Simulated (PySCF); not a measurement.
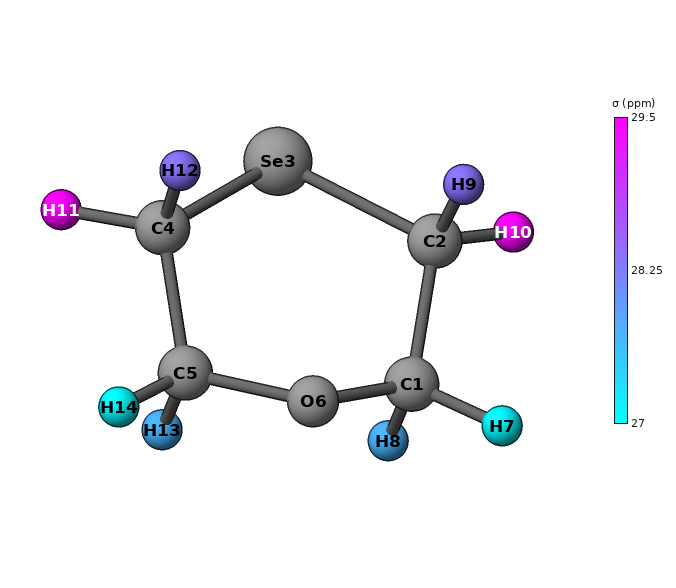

Atoms are coloured by their isotropic NMR shieldings (H only, the others grey). The geometry was computed by an optimisation with PBE0-D3(BJ)/def2-SVP. No frequency run is at hand to confirm it as a minimum. Level of theory: GIAO PBE0/pcSseg-1 NMR shielding, non-relativistic, IEF-PCM chloroform (PySCF 2.14.0).

> Which H atom is the most shielded (lowest chemical shift)?

H10, H11 (29.47 ppm).

> Which H atom is the least shielded (highest chemical shift)?

H7, H14 (27.06 ppm).

> How wide is the range of H shifts?

2.41 ppm.

Give the isotropic NMR shieldings of the H atoms atom by atom.

```tsv
atom	σ (ppm)
H7	27.06
H8	27.74
H9	28.36
H10	29.47
H11	29.47
H12	28.36
H13	27.73
H14	27.06
```

The PBE0/pcSseg-1 NMR shielding run behind this (14 atoms in its input) needed 55 s of wall time on one thread (processor not recorded).
